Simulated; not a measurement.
# ClGeHO···H2O: what the fields show

Input file:

```
crystal:
  periodic: [false, false, false]
  atoms:
    - { symbol: Ge, position_ang: [-1.066691, 0.321442, 0.424862] }
    - { symbol: H, position_ang: [1.308638, -0.781427, 1.304092] }
    - { symbol: O, position_ang: [1.821812, -0.035627, 0.954055] }
    - { symbol: H, position_ang: [2.011187, -0.295304, 0.059787] }
    - { symbol: Cl, position_ang: [-0.602327, 1.555573, -1.327758] }
    - { symbol: O, position_ang: [-0.666003, -1.239953, -0.316843] }
    - { symbol: H, position_ang: [-0.929717, -2.019604, 0.150905] }
basis:
  gaussian: { orbitals: def2-SVP }
hamiltonian:
  xc: hf
relax:
  f_tol: 0.03
  max_steps: 50
output:
  orbitals: {}
```

Run with:

```sh
dft run input.yaml --threads 1 --pin off --max-ram 2048MiB --backend cpu --events-out ev --progress --plain --runs-dir out
```

The fields are those of the run's last geometry, not of the input's.

Theory: RHF/def2-SVP.

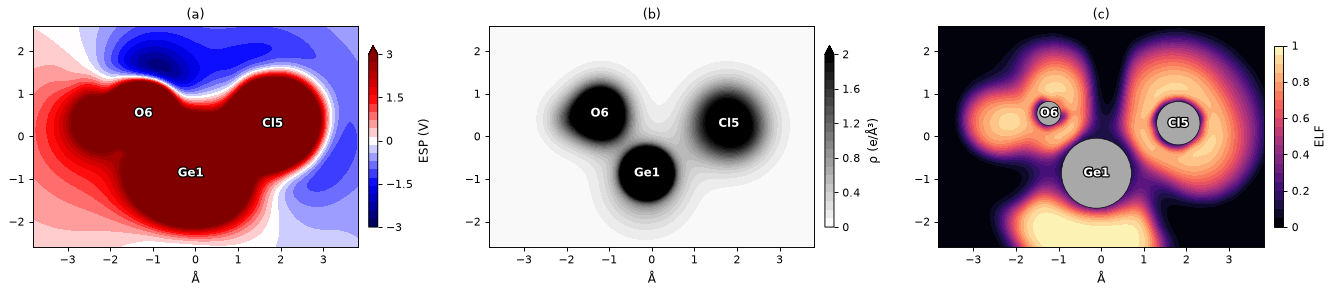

Figure 1. (a) electrostatic potential; (b) total electron density; (c) ELF on the plane of atoms Cl5, Ge1 and O6. Grey discs cover the atomic cores in the ELF map.

Q: Describe what can be read from this map.

A: The section cuts through Ge, Cl and O sites.
Ge–O (1.79 Å): ρ is about 0.92 e/Å³ halfway; the ELF peaks at about 0.85 in the valence shell of O, 0.6 Å from its nucleus, and is about 0.35 at the midpoint.
Ge–Cl (2.25 Å): ρ is about 0.6 e/Å³ halfway, with its minimum of 0.54 e/Å³ about 1.0 Å from Ge; the ELF peaks at about 0.85 in the valence shell of Cl, 0.8 Å from its nucleus, and is about 0.65 at the midpoint.
The ELF also peaks beside Cl5 and O6, away from the bonds: lone-pair regions.
Outside the dense part of the complex the potential is most negative (−2.6 V) near O6.

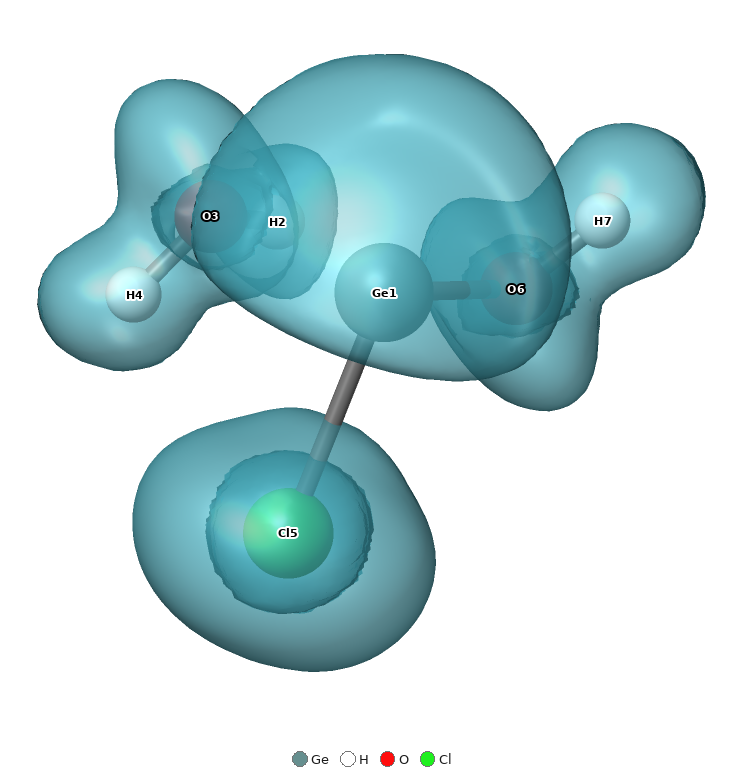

Figure 2. Isosurface of the electron localisation function at 0.75 (cyan), seen at an oblique angle. Core shells and regions of very low density are left out.

Q: Describe the localisation domains.

A: At this value the surface marks out one lobe on Ge, pointing away from the bonds (lone pairs), one region wrapped around Cl (its valence shell) and two joined regions spread over several atoms (H, O), in which their bonds and any lone pairs are merged. Profiles from the grid: Ge1···O3 (2.30 Å): the ELF peaks at about 0.90 in the valence shell of O, 0.6 Å from its nucleus, and is about 0.20 at the midpoint.

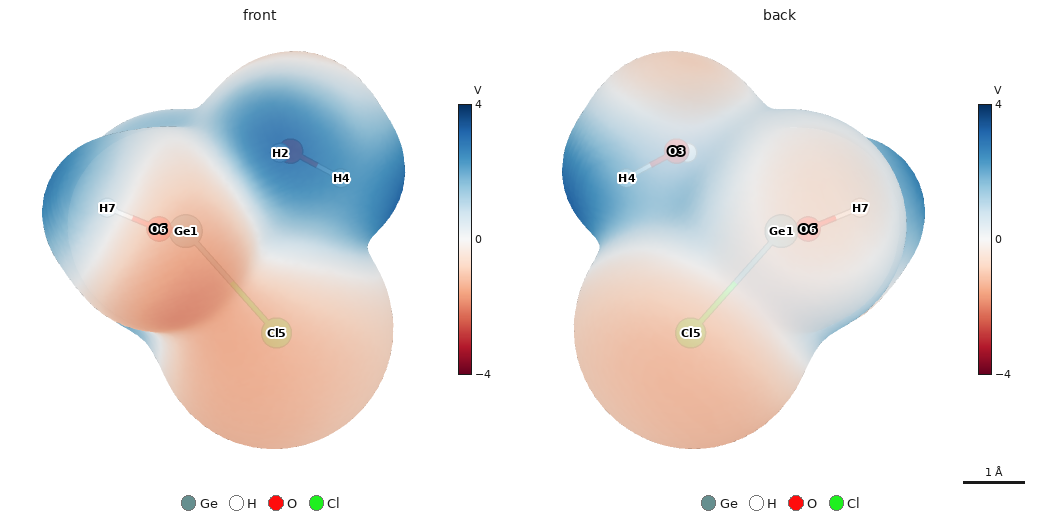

Figure 3. The electrostatic potential painted on the density surface at 0.002 e/bohr³, seen from the front and from behind; red is negative and blue positive.

Q: Which sites attract a positive test charge, and which a negative one?

A: A positive charge is drawn to the negative regions and a negative charge to the positive ones. The most negative region (about −1.9 V, or −44 kcal/mol for a unit charge) lies over O6, the most positive (about +3.0 V, or +69 kcal/mol for a unit charge) over H2 and H4. O6 is a likely acceptor of a hydrogen bond.

Run time: the run behind this (7 atoms in its input) needed 42 s of wall time on one thread of Arm Neoverse V2, with a peak memory of 0.19 GiB. The host was shared, and the program was a development build.
